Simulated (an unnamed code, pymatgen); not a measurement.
# Fe2CuP2, a series: Cu on site 1 exchanged with Fe on site 2

Space group I4/mmm (no. 139), a = 2.6445 Å, c = 17.2915 Å.

| site | atom | x | y | z |
| --- | --- | --- | --- | --- |
| 2a | Cu | 0 | 0 | 0 |
| 4e | Fe | 0 | 0 | 0.3013 |
| 4e | P | 1/2 | 1/2 | 0.3714 |

The structure is made up (other elements in a known structure type) and was relaxed with DFT (PBEsol) in that symmetry; it need not be stable.

Calculated pattern (pymatgen): kinematic powder X-ray diffraction, neutral independent atoms without anomalous dispersion, Lorentz-polarisation factor of an unpolarised beam without monochromator, no thermal factor.

Radiation: Cu Kα (mean) X-rays, λ = 1.54184 Å; lines of intensity 0.1 or more. Sites are counted in the order of the table. The series: Cu on site 1 exchanged with Fe on site 2. At x = 0.5 the mixed sites hold 0.5 Cu, 0.5 Fe (multiplicity 2); 0.75 Fe, 0.25 Cu (multiplicity 4), and the other members scale with x.

The cell is held, so positions stay and only intensities move (strongest line of each pattern = 100).

```csv
2θ (°),hkl,x = 0,0.02,0.2,0.5
10.23,002,32.6,33.2,38.8,49.0
20.55,004,9.2,9.1,8.6,7.7
31.03,006,34.5,34.4,33.9,33.1
34.30,101,40.3,40.0,37.6,33.7
37.42,103,83.8,83.8,83.7,83.5
41.79,008,0.9,0.8,0.7,0.4
43.06,105,27.7,28.0,30.6,35.4
48.70,110,78.7,78.8,79.1,79.7
49.90,112,1.7,1.8,2.3,3.3
50.56,107,100.0,100.0,100.0,100.0
52.95,0 0 10,14.8,14.8,14.8,14.9
53.38,114,3.4,3.4,3.2,2.9
58.87,116,19.9,19.8,19.5,18.9
59.47,109,7.6,7.5,7.1,6.3
64.69,0 0 12,1.5,1.5,1.7,1.9
66.07,118,0.9,0.9,0.7,0.4
69.57,1 0 11,0.7,0.7,0.9,1.1
71.33,200,23.1,23.1,23.2,23.4
72.29,202,0.5,0.5,0.7,1.0
74.78,1 1 10,19.0,19.0,19.1,19.2
75.14,204,1.0,1.0,0.9,0.8
77.24,0 0 14,1.9,1.9,1.8,1.7
79.81,206,7.6,7.6,7.5,7.3
```

Among lines that reach an intensity of 2 and stay in both lists, at x = 0.5 112 rises most in proportion (1.7 to 3.3) and 101 falls most (40.3 to 33.7). Each list is scaled to its own strongest line, so a change of that line moves all others; ratios of lines are what counts.

The contrast between Cu and Fe is 3 electrons for X-rays and 1.73 fm for neutrons (7.718 and 9.45 fm).

Q: Read x from I(112) = 2.44, I(101) = 36.93.

The ratio I(112)/I(101) runs 0.043 at 0, 0.045 at 0.02, 0.061 at 0.2, 0.097 at 0.5. The sample's 0.066 interpolates to 0.252 on a logarithmic scale of the ratio; the value used was 0.25.

The same ends with neutrons of λ = 1.225 Å (no thermal factor), 2θ from 0° to 65°, the lines of either list (24 at most); a dash means under 0.1:

```csv
2θ (°),hkl,x = 0,0.5
8.12,002,35.5,22.5
16.29,004,1.1,1.6
24.54,006,16.3,17.3
27.10,101,16.8,21.1
29.53,103,44.4,44.7
32.92,008,0.1,0.4
33.90,105,43.7,35.0
38.24,110,77.3,76.3
39.16,112,6.7,4.3
39.67,107,100.0,100.0
41.49,0 0 10,14.4,14.3
41.82,114,0.7,1.1
45.97,116,20.5,21.7
46.41,109,6.3,7.9
50.31,0 0 12,4.7,3.8
51.33,118,0.2,0.8
53.91,1 0 11,4.6,3.3
55.19,200,41.2,40.7
55.89,202,3.7,2.3
57.69,1 1 10,33.3,32.9
57.95,204,0.4,0.6
59.46,0 0 14,2.9,3.1
61.28,206,12.9,13.7
62.06,1 0 13,18.8,18.8
```

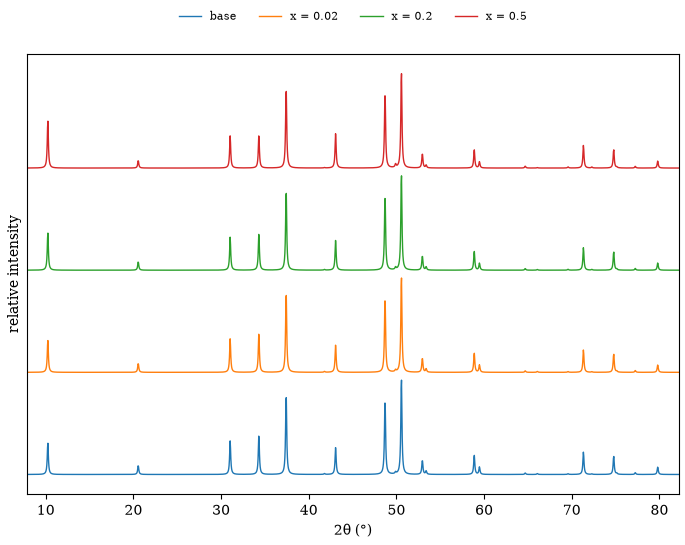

The series, stacked from the base upward.

Wall times in the study that this comes from, which may hold more runs than are used here (Fe2CuP2), all on 4 threads of Arm Neoverse V2, shared host:

| program | run | level | atoms | k-mesh | cutoff | runs | wall time |
| --- | --- | --- | --- | --- | --- | --- | --- |
| pymatgen | X-ray powder pattern | – | – | – | – | 5 | 1.2 s each |
| pymatgen | neutron powder pattern | – | – | – | – | 2 | 1.2 s each |
| unnamed code | cell relaxation | PBEsol, spin-polarised | 5 | 12×12×12 | 420 eV | 1 | 5.7 min |

[Logs are printed without paths, hosts, clocks, repeated set-up lines and the standing remarks that a program may print on its own settings, such as how far it seeks lower states.]

[A formula made up here can match a known compound.]
